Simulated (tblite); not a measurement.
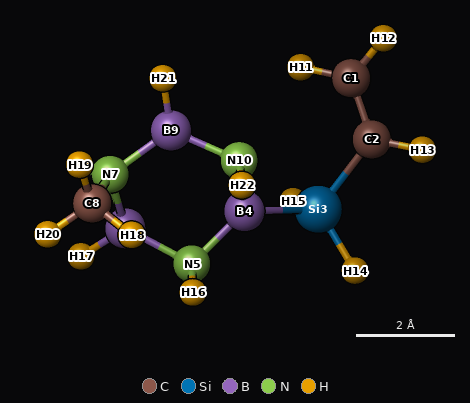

Figure 1. The starting structure (ball-and-stick view, seen at a tilt; atoms are numbered from 1 in the order of the input).

**Run report: C3H12B3N3Si, geometry relaxation**

System: C3H12B3N3Si, SMILES C=C[SiH2]B1NBN(C)BN1.
Method: GFN2-xTB geometry optimisation, gas phase (tblite 0.8.0).

It belongs to a series of runs on one base structure; here: SiH2 inserted into a C-B bond.

### Output
```
step      E/eV     max force
  0    -726.27968    2.766
  1    -726.67204    1.618
  2    -726.99966    0.980
  3    -727.04572    0.583
  4    -727.11551    0.845
  5    -727.15812    0.891
  6    -727.27712    0.847
  7    -727.42753    1.232
  8    -727.61165    1.928
  9    -727.95058    2.316
 10    -728.56800    2.621
 11    -728.82726    2.867
 12    -729.18595    1.313
 13    -729.40706    1.317
 14    -729.58208    1.146
 15    -729.78128    1.451
 16    -730.00507    0.923
 17    -730.23609    1.118
 18    -730.36782    1.809
 19    -730.46074    0.885
 20    -730.57391    0.757
 21    -730.79480    0.932
 22    -730.90143    1.027
 23    -730.99963    0.988
 24    -731.08160    0.740
 25    -731.14246    0.448
 26    -731.17711    0.430
 27    -731.19852    0.421
 28    -731.22011    0.393
 29    -731.25512    0.446
 30    -731.28820    0.433
 31    -731.32430    0.412
 32    -731.34674    0.364
 33    -731.36052    0.257
 34    -731.37081    0.217
 35    -731.38078    0.168
 36    -731.38987    0.228
 37    -731.39701    0.196
 38    -731.40275    0.196
 39    -731.40889    0.238
 40    -731.41557    0.193
 41    -731.42117    0.160
 42    -731.42532    0.123
 43    -731.42825    0.092
 44    -731.43013    0.095
 45    -731.43142    0.080
 46    -731.43253    0.067
 47    -731.43374    0.066
 48    -731.43505    0.077
 49    -731.43617    0.075
 50    -731.43698    0.073
 51    -731.43758    0.050
 52    -731.43804    0.050
 53    -731.43835    0.043
 54    -731.43856    0.033
 55    -731.43874    0.033
 56    -731.43892    0.029
 57    -731.43912    0.030
 58    -731.43929    0.028
 59    -731.43944    0.032
 60    -731.43960    0.032
 61    -731.43979    0.036
 62    -731.43999    0.039
 63    -731.44018    0.035
 64    -731.44035    0.033
 65    -731.44053    0.036
 66    -731.44072    0.046
 67    -731.44086    0.036
 68    -731.44095    0.018
 69    -731.44100    0.017
 70    -731.44105    0.023
 71    -731.44112    0.031
 72    -731.44121    0.030
 73    -731.44132    0.026
 74    -731.44142    0.026
 75    -731.44151    0.023
 76    -731.44162    0.032
 77    -731.44175    0.029
 78    -731.44189    0.029
 79    -731.44202    0.036
 80    -731.44216    0.035
 81    -731.44234    0.043
 82    -731.44259    0.041
 83    -731.44283    0.039
 84    -731.44300    0.026
 85    -731.44312    0.026
 86    -731.44322    0.025
 87    -731.44337    0.027
 88    -731.44357    0.032
 89    -731.44377    0.032
 90    -731.44390    0.032
 91    -731.44397    0.027
 92    -731.44404    0.019
 93    -731.44411    0.021
 94    -731.44417    0.018
 95    -731.44420    0.012
 96    -731.44423    0.012
 97    -731.44425    0.011
 98    -731.44427    0.009
```

### Trajectory as extended XYZ (Å, eV, eV/Å), 10 of the 99 frames kept, from step=0 to step=98
```
22
Properties=species:S:1:pos:R:3:forces:R:3 step=0 energy=-726.27968
C     3.3657    1.1237   -0.4284   -0.1760   0.0130  -0.0740
C     3.3426   -0.0885    0.1016    1.0010   0.2410   0.5310
Si    2.1343   -1.3718   -0.4274   -1.1060  -0.4460  -0.3560
B     0.3203   -0.7539   -0.0627   -1.0540   0.1540   0.4960
N    -0.8717   -1.6296   -0.4458   -0.2100   2.0680   0.4550
B    -1.8344   -0.7479   -1.2603   -0.5230  -0.0610   1.8960
N    -2.1854    0.6711   -0.7715    2.3980  -1.2950   0.4750
C    -3.1892    0.6062    0.3007   -0.7000   0.3580  -0.4380
B    -0.9064    1.3591   -0.2541   -1.0160  -0.3760   1.4680
N     0.0905    0.5953    0.6105   -1.3930  -1.0320  -1.1510
H     2.6412    1.4025   -1.1999    0.4680   0.0180   0.3560
H     4.0804    1.8571   -0.0937   -0.0840   0.2360  -0.1620
H     4.0638   -0.3490    0.8900   -0.2330   0.2660  -0.3630
H     2.3771   -2.6245    0.2901    0.2610  -0.2160  -0.0060
H     2.2657   -1.5895   -1.8736    0.2550  -0.1830  -0.1390
H    -1.3667   -1.8909    0.4410    0.4340   0.1210  -1.3000
H    -2.6052   -1.2898   -1.9574    0.1810   0.0800  -0.2110
H    -2.8364    0.0190    1.1790   -0.1710   0.3030  -0.2980
H    -3.4716    1.6303    0.6329    0.3590  -0.5560  -0.1760
H    -4.1199    0.1279   -0.0810    0.6050   0.1800   0.1340
H    -0.9401    2.5446   -0.1395    0.1690  -0.3850  -0.2860
H    -0.3652    0.4179    1.5281    0.5340   0.5120  -0.8490
22
Properties=species:S:1:pos:R:3:forces:R:3 step=11 energy=-728.82726
C     3.4075    1.1473   -0.4105    0.0300   0.6480  -0.1630
C     3.3888   -0.0578    0.1012   -0.6090  -1.4090   0.0310
Si    2.0954   -1.4058   -0.3781   -0.2530   0.1820   0.4710
B     0.1819   -0.8022    0.1108    0.8700  -0.3480   0.4290
N    -0.9715   -1.5463   -0.3417   -0.1530  -2.0250   0.1280
B    -1.9837   -0.8151   -0.9935   -0.8380  -0.1840  -0.2190
N    -2.1217    0.5744   -0.6294   -1.0590   0.0180   0.9320
C    -3.3895    0.7274    0.2137    1.8150  -0.3380  -0.7950
B    -1.0504    1.3036    0.0105   -0.3590   0.3020   0.2950
N    -0.0496    0.5320    0.6406    1.0830   0.8100   1.4120
H     2.7169    1.4576   -1.1759   -0.1590  -0.0220  -0.0350
H     4.0962    1.9151   -0.1022    0.2290   0.0800   0.0350
H     4.1121   -0.3696    0.8422    0.0830   0.2540   0.0890
H     2.5891   -2.7010    0.1558   -0.0570   0.1330   0.3040
H     2.3780   -1.7474   -1.7918   -0.2550   0.3020  -0.1140
H    -1.1125   -2.6212   -0.2300    0.9840   2.4110  -0.7520
H    -2.8082   -1.2767   -1.7604    0.4940   0.0020   0.7010
H    -3.2218    0.1849    1.2024   -0.4070   0.6840  -1.0720
H    -3.4589    1.8060    0.3679   -0.6650  -0.3590   0.0700
H    -4.1539    0.2272   -0.3814   -0.2920   0.4890   0.4510
H    -1.1459    2.4967    0.0504    0.1540  -0.4360   0.3300
H     0.4914    0.9902    1.4779   -0.6370  -1.1940  -2.5270
22
Properties=species:S:1:pos:R:3:forces:R:3 step=22 energy=-730.90143
C     3.3734    1.1194   -0.4029    0.0480  -0.1480   0.1520
C     3.3409   -0.0896    0.1456    0.2310   0.1210  -0.1360
Si    2.1174   -1.4622   -0.2318   -0.0920  -0.2530  -0.0730
B     0.3110   -0.8700    0.1316   -0.2960   0.2670  -0.2700
N    -0.7997   -1.5297   -0.4670    0.2830   0.0600  -0.0610
B    -2.0256   -0.8811   -0.7525    0.2440  -0.2910   0.1460
N    -2.2096    0.4248   -0.2367    0.0620  -0.0530  -0.1440
C    -3.5514    0.8421    0.1226    0.1660   0.0210  -0.1570
B    -1.1113    1.1840    0.2308    0.3070  -0.1460   0.2210
N     0.0945    0.4890    0.4867    0.1140  -0.1220  -0.2130
H     2.6676    1.4723   -1.1468    0.0540  -0.2280   0.1620
H     4.1372    1.8286   -0.1234    0.0160   0.1480  -0.0330
H     4.1089   -0.3495    0.8640    0.0720   0.1850   0.0550
H     2.6530   -2.7216    0.3147    0.0920  -0.0190   0.0160
H     2.1651   -1.6269   -1.7017    0.1540  -0.1240  -0.1040
H    -0.6359   -2.4696   -0.7932   -0.1710  -0.0190  -0.1150
H    -2.8345   -1.4213   -1.3956   -0.3020  -0.0910   0.0400
H    -3.6328    0.4036    1.1302   -0.8940   0.4630  -0.2040
H    -3.6144    1.9444    0.1542   -0.1540  -0.5210   0.0440
H    -4.2948    0.4127   -0.5758    0.2650   0.2820   0.4710
H    -1.1729    2.3347    0.4011   -0.1640   0.2340   0.1780
H     0.9038    0.9855    0.8245   -0.0360   0.2340   0.0240
22
Properties=species:S:1:pos:R:3:forces:R:3 step=33 energy=-731.36052
C     3.4204    1.0797   -0.3689   -0.0350   0.0360   0.0100
C     3.4728   -0.1327    0.1598   -0.0620   0.0200  -0.0090
Si    2.2165   -1.4775   -0.3162    0.0210   0.0460  -0.0360
B     0.3853   -0.8005   -0.0821    0.0020   0.0590  -0.0690
N    -0.7590   -1.4841   -0.5696   -0.0240  -0.1310  -0.0660
B    -2.0703   -0.9426   -0.5714   -0.0560  -0.0550  -0.0400
N    -2.2805    0.3355    0.0052    0.1870  -0.0180  -0.0970
C    -3.6185    0.8907    0.0850    0.0860  -0.0780   0.0900
B    -1.1617    1.1148    0.3968   -0.0140   0.0950   0.0580
N     0.1239    0.5189    0.3681    0.0720   0.1330   0.0600
H     2.6725    1.3290   -1.1050    0.0360   0.0620  -0.0850
H     4.1039    1.8741   -0.1066    0.0050   0.0180   0.0010
H     4.2325   -0.3103    0.9132   -0.0370  -0.1550  -0.0690
H     2.7220   -2.7024    0.3311   -0.0790  -0.0380   0.1020
H     2.3962   -1.7983   -1.7571    0.1500   0.0420   0.0130
H    -0.6270   -2.3898   -0.9975   -0.0490   0.0160   0.0630
H    -2.9604   -1.5055   -1.0934    0.0040  -0.1120   0.0790
H    -4.0830    0.6447    1.0434    0.0210  -0.0600   0.0780
H    -3.5649    1.9774    0.0211   -0.1710  -0.0400  -0.1870
H    -4.2382    0.4577   -0.7000   -0.0510   0.2440  -0.0380
H    -1.3053    2.2464    0.6876    0.0590  -0.0390   0.0980
H     0.9122    1.0943    0.6351   -0.0660  -0.0460   0.0430
22
Properties=species:S:1:pos:R:3:forces:R:3 step=44 energy=-731.43013
C     3.4303    1.0905   -0.3737    0.0000   0.0040  -0.0050
C     3.4689   -0.1338    0.1286   -0.0010   0.0280   0.0210
Si    2.2215   -1.4687   -0.3690   -0.0290   0.0320   0.0120
B     0.3909   -0.7654   -0.1696   -0.0030  -0.0040  -0.0190
N    -0.7629   -1.4727   -0.6030    0.0410  -0.0260   0.0360
B    -2.0819   -0.9544   -0.5512   -0.0340   0.0140  -0.0230
N    -2.2793    0.3517   -0.0300    0.0230  -0.0120  -0.0230
C    -3.6223    0.9037    0.0586    0.0010   0.0120  -0.0270
B    -1.1671    1.1113    0.4232   -0.0290   0.0160  -0.0240
N     0.1243    0.5325    0.3446    0.0310  -0.0580   0.0100
H     2.7036    1.3541   -1.1279   -0.0020   0.0440   0.0100
H     4.1060    1.8844   -0.0887    0.0460  -0.0400   0.0090
H     4.2198   -0.3701    0.8724    0.0150   0.0530   0.0070
H     2.6240   -2.6734    0.3966   -0.0670   0.0410  -0.0190
H     2.5861   -1.8139   -1.7635   -0.0220  -0.0510  -0.0110
H    -0.6452   -2.4024   -0.9771   -0.0060   0.0040  -0.0190
H    -2.9819   -1.5927   -0.9545   -0.0410   0.0050   0.0200
H    -4.0809    0.6526    1.0170   -0.0010  -0.0370   0.0870
H    -3.6013    1.9904   -0.0250    0.0430  -0.0090  -0.0220
H    -4.2605    0.5021   -0.7290    0.0500  -0.0070  -0.0230
H    -1.3054    2.2036    0.8336   -0.0210   0.0070   0.0240
H     0.9030    1.0901    0.6663    0.0060  -0.0170  -0.0230
22
Properties=species:S:1:pos:R:3:forces:R:3 step=54 energy=-731.43856
C     3.4401    1.1045   -0.3727    0.0120   0.0070  -0.0050
C     3.4619   -0.1210    0.1278    0.0050   0.0050  -0.0080
Si    2.2136   -1.4546   -0.3792   -0.0100  -0.0020  -0.0010
B     0.3839   -0.7619   -0.1958    0.0180  -0.0110   0.0040
N    -0.7687   -1.4799   -0.6131    0.0110   0.0120   0.0100
B    -2.0878   -0.9627   -0.5474    0.0000  -0.0050   0.0070
N    -2.2732    0.3465   -0.0320   -0.0120   0.0070  -0.0300
C    -3.6140    0.9017    0.0536   -0.0100   0.0000   0.0120
B    -1.1657    1.1068    0.4278   -0.0110  -0.0120   0.0050
N     0.1247    0.5296    0.3348   -0.0080  -0.0210  -0.0030
H     2.7143    1.3944   -1.1177    0.0050   0.0160  -0.0050
H     4.1426    1.8740   -0.0870    0.0120   0.0140   0.0090
H     4.2182   -0.3515    0.8682   -0.0020  -0.0310  -0.0020
H     2.5645   -2.6558    0.4126    0.0030   0.0170   0.0080
H     2.5923   -1.8430   -1.7596   -0.0010  -0.0090   0.0130
H    -0.6492   -2.4088   -0.9885   -0.0070   0.0050  -0.0090
H    -3.0019   -1.6020   -0.9175   -0.0020   0.0000  -0.0090
H    -4.0707    0.6498    1.0147   -0.0200   0.0020   0.0130
H    -3.5854    1.9876   -0.0347    0.0080  -0.0030   0.0040
H    -4.2459    0.5004   -0.7387    0.0070  -0.0030   0.0070
H    -1.3135    2.1866    0.8675    0.0020   0.0090  -0.0060
H     0.9095    1.0787    0.6554   -0.0010   0.0040  -0.0130
22
Properties=species:S:1:pos:R:3:forces:R:3 step=65 energy=-731.44053
C     3.4590    1.1152   -0.3705    0.0040  -0.0050  -0.0010
C     3.4660   -0.1171    0.1142   -0.0060  -0.0050   0.0040
Si    2.2094   -1.4492   -0.3820    0.0360   0.0020  -0.0020
B     0.3789   -0.7654   -0.2002    0.0140   0.0110  -0.0150
N    -0.7740   -1.4828   -0.6162   -0.0100   0.0120  -0.0120
B    -2.0936   -0.9659   -0.5490    0.0020  -0.0170   0.0240
N    -2.2807    0.3405   -0.0271    0.0050   0.0140  -0.0240
C    -3.6198    0.8994    0.0601    0.0070  -0.0040   0.0030
B    -1.1712    1.1019    0.4259    0.0040  -0.0060   0.0260
N     0.1194    0.5252    0.3306   -0.0170   0.0160  -0.0090
H     2.7387    1.4263   -1.1128    0.0000  -0.0030   0.0050
H     4.1694    1.8741   -0.0731    0.0070  -0.0150   0.0030
H     4.2189   -0.3682    0.8522    0.0040   0.0070  -0.0110
H     2.5602   -2.6307    0.4385    0.0040  -0.0050   0.0080
H     2.5947   -1.8700   -1.7508   -0.0080   0.0010   0.0100
H    -0.6562   -2.4078   -1.0013    0.0010  -0.0030   0.0040
H    -3.0057   -1.6060   -0.9221   -0.0100   0.0050  -0.0110
H    -4.0798    0.6516    1.0212    0.0000  -0.0050  -0.0020
H    -3.5835    1.9847   -0.0296   -0.0120   0.0060   0.0050
H    -4.2505    0.5001   -0.7336   -0.0150  -0.0040   0.0060
H    -1.3143    2.1837    0.8634   -0.0090   0.0020  -0.0110
H     0.9044    1.0799    0.6408   -0.0020  -0.0060   0.0010
22
Properties=species:S:1:pos:R:3:forces:R:3 step=76 energy=-731.44162
C     3.4756    1.1160   -0.3674    0.0010  -0.0080  -0.0010
C     3.4756   -0.1195    0.1095   -0.0030   0.0060   0.0050
Si    2.2101   -1.4478   -0.3778    0.0260   0.0170   0.0080
B     0.3781   -0.7597   -0.2104   -0.0060   0.0040   0.0070
N    -0.7753   -1.4775   -0.6263   -0.0020  -0.0020   0.0020
B    -2.0961   -0.9636   -0.5564   -0.0130   0.0020  -0.0010
N    -2.2865    0.3428   -0.0359    0.0030   0.0010   0.0060
C    -3.6280    0.8943    0.0669    0.0060   0.0000  -0.0060
B    -1.1774    1.1038    0.4186   -0.0050   0.0160  -0.0030
N     0.1145    0.5304    0.3206   -0.0020   0.0060  -0.0010
H     2.7523    1.4416   -1.1009    0.0050  -0.0130   0.0130
H     4.1975    1.8645   -0.0694   -0.0070  -0.0170  -0.0060
H     4.2349   -0.3778    0.8390   -0.0060  -0.0030  -0.0170
H     2.5613   -2.6186    0.4599   -0.0130   0.0040  -0.0040
H     2.5931   -1.8879   -1.7409    0.0010   0.0020   0.0080
H    -0.6577   -2.4060   -1.0031    0.0010   0.0040  -0.0120
H    -3.0103   -1.6001   -0.9300    0.0010  -0.0190  -0.0080
H    -4.0762    0.6396    1.0317    0.0010  -0.0050   0.0040
H    -3.6007    1.9804   -0.0182    0.0030   0.0000   0.0050
H    -4.2676    0.4961   -0.7204    0.0050  -0.0130   0.0010
H    -1.3265    2.1858    0.8526    0.0110   0.0070   0.0070
H     0.8989    1.0825    0.6368   -0.0060   0.0120  -0.0050
22
Properties=species:S:1:pos:R:3:forces:R:3 step=87 energy=-731.44337
C     3.5056    1.1058   -0.3593   -0.0020  -0.0010  -0.0050
C     3.4978   -0.1317    0.1116    0.0040   0.0130  -0.0050
Si    2.2047   -1.4378   -0.3601    0.0200   0.0020  -0.0010
B     0.3749   -0.7350   -0.2274    0.0140  -0.0140   0.0010
N    -0.7733   -1.4584   -0.6489    0.0150   0.0040   0.0070
B    -2.0981   -0.9581   -0.5684   -0.0170   0.0160  -0.0080
N    -2.2973    0.3450   -0.0414   -0.0030  -0.0070   0.0150
C    -3.6444    0.8779    0.0818   -0.0040  -0.0010  -0.0020
B    -1.1922    1.1166    0.4053   -0.0150   0.0110  -0.0080
N     0.1037    0.5562    0.2961    0.0180  -0.0200   0.0050
H     2.7635    1.4477   -1.0660    0.0040  -0.0040   0.0070
H     4.2512    1.8392   -0.0839   -0.0100  -0.0130   0.0010
H     4.2779   -0.4090    0.8114   -0.0130  -0.0060  -0.0090
H     2.5317   -2.6013    0.4976   -0.0230   0.0040   0.0020
H     2.5963   -1.9081   -1.7103    0.0020  -0.0020  -0.0060
H    -0.6510   -2.3831   -1.0334    0.0140  -0.0010   0.0040
H    -3.0060   -1.6068   -0.9378   -0.0040   0.0040  -0.0030
H    -4.0754    0.6122    1.0520    0.0020   0.0020  -0.0110
H    -3.6334    1.9652    0.0018    0.0010  -0.0170   0.0020
H    -4.2885    0.4725   -0.6988    0.0070   0.0020   0.0110
H    -1.3417    2.1948    0.8475   -0.0200   0.0170  -0.0020
H     0.8835    1.1156    0.6092    0.0100   0.0110   0.0060
22
Properties=species:S:1:pos:R:3:forces:R:3 step=98 energy=-731.44427
C     3.5235    1.0992   -0.3560   -0.0030   0.0010  -0.0010
C     3.5115   -0.1413    0.1062    0.0030   0.0010   0.0000
Si    2.2014   -1.4322   -0.3547    0.0000  -0.0020   0.0010
B     0.3763   -0.7168   -0.2338    0.0050  -0.0050  -0.0010
N    -0.7676   -1.4451   -0.6585   -0.0010   0.0020  -0.0020
B    -2.0959   -0.9534   -0.5779    0.0000   0.0040   0.0020
N    -2.3024    0.3441   -0.0407    0.0000   0.0030  -0.0010
C    -3.6533    0.8641    0.0937   -0.0020  -0.0030   0.0010
B    -1.2015    1.1269    0.3966    0.0020  -0.0010   0.0010
N     0.0987    0.5738    0.2885    0.0040  -0.0030  -0.0010
H     2.7711    1.4537   -1.0449    0.0000   0.0030  -0.0020
H     4.2817    1.8222   -0.0893   -0.0020  -0.0020   0.0030
H     4.3008   -0.4336    0.7885    0.0020  -0.0010   0.0000
H     2.4947   -2.5892    0.5243   -0.0020   0.0020  -0.0050
H     2.5997   -1.9253   -1.6953   -0.0070  -0.0060   0.0020
H    -0.6365   -2.3679   -1.0449    0.0000   0.0010   0.0010
H    -3.0009   -1.6026   -0.9540    0.0050  -0.0020   0.0020
H    -4.0738    0.5918    1.0665    0.0010   0.0020  -0.0060
H    -3.6532    1.9513    0.0166   -0.0020  -0.0070  -0.0010
H    -4.2991    0.4536   -0.6822   -0.0020   0.0030   0.0010
H    -1.3618    2.2077    0.8299    0.0010   0.0020   0.0030
H     0.8759    1.1382    0.6002   -0.0020   0.0060   0.0040
```

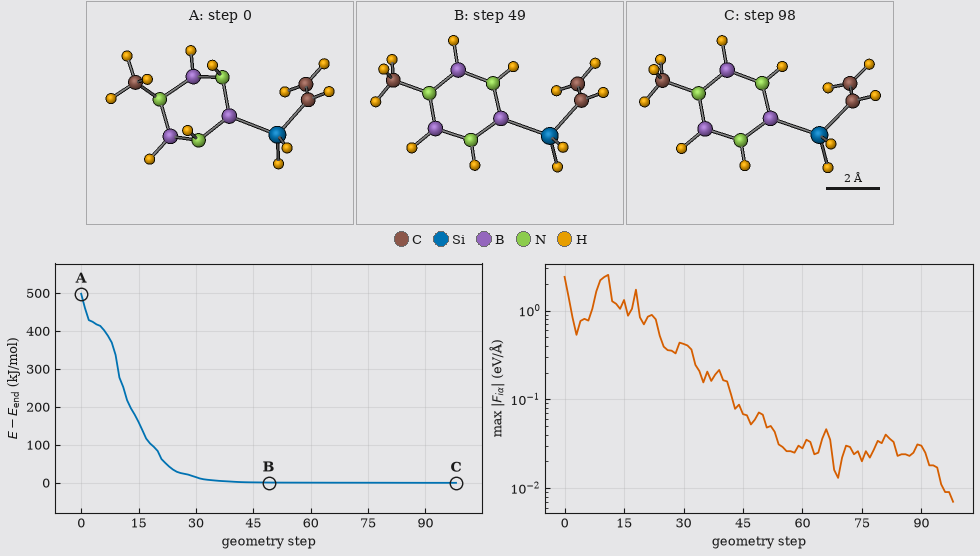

Figure 2. Frames of the relaxation (ball-and-stick view, seen at a tilt) above the curves, on which the letters mark them (steps are counted from 0).

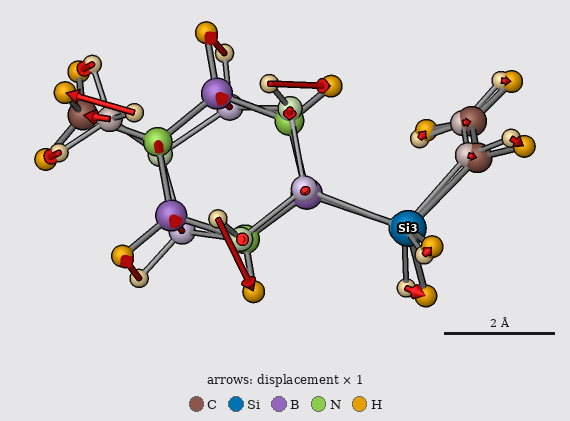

Figure 3. Start (faint) and end (solid) with the displacements as red arrows, at true length (ball-and-stick view, seen at a tilt). The two geometries are laid on each other by the best rigid fit. After 98 geometry steps the energy has fallen by 498.3 kJ/mol. The largest force component goes from 2.4 to 0.007 eV/Å. H16 moves most after the best rigid fit: 1.74 Å. By element the largest moves are H 1.74 Å, N 0.83 Å, B 0.77 Å, C 0.55 Å, Si 0.10 Å. Distances before and after: B6–N7 1.541 → 1.419 Å, B9–N10 1.525 → 1.417 Å, B4–N10 1.525 → 1.420 Å, C2–Si3 1.840 → 1.896 Å. Among the angles that change: B4–N10–B9 106.9° → 124.2°, B6–N7–B9 109.2° → 120.5°, B4–N5–H16 107.4° → 118.6°. (Atoms are counted from 1 in the order of the input.)

This output came from the following input.

### Input
```
{"job": {"kind": "relax", "xc": "GFN2-xTB", "basis": "xTB"}, "charge": 0, "multiplicity": 1}
C      3.365700     1.123700    -0.428400
C      3.342600    -0.088500     0.101600
Si     2.134300    -1.371800    -0.427400
B      0.320300    -0.753900    -0.062700
N     -0.871700    -1.629600    -0.445800
B     -1.834400    -0.747900    -1.260300
N     -2.185400     0.671100    -0.771500
C     -3.189200     0.606200     0.300700
B     -0.906400     1.359100    -0.254100
N      0.090500     0.595300     0.610500
H      2.641200     1.402500    -1.199900
H      4.080400     1.857100    -0.093700
H      4.063800    -0.349000     0.890000
H      2.377100    -2.624500     0.290100
H      2.265700    -1.589500    -1.873600
H     -1.366700    -1.890900     0.441000
H     -2.605200    -1.289800    -1.957400
H     -2.836400     0.019000     1.179000
H     -3.471600     1.630300     0.632900
H     -4.119900     0.127900    -0.081000
H     -0.940100     2.544600    -0.139500
H     -0.365200     0.417900     1.528100
```

The first line tells a small driver script what to run in tblite; the rest is the geometry in Å.

Command:
```bash
OMP_NUM_THREADS=1 python <driver script> task.json out
```

### Results in brief

| quantity | value |
| --- | --- |
| outcome | converged |
| total energy | −731.4443 eV |
| hardware | 1 CPU thread, shared host |
| wall time | 1.7 s |
| peak memory | 0.18 GiB |

Hardware used: one thread of Arm Neoverse N1. The machine was shared with other jobs.
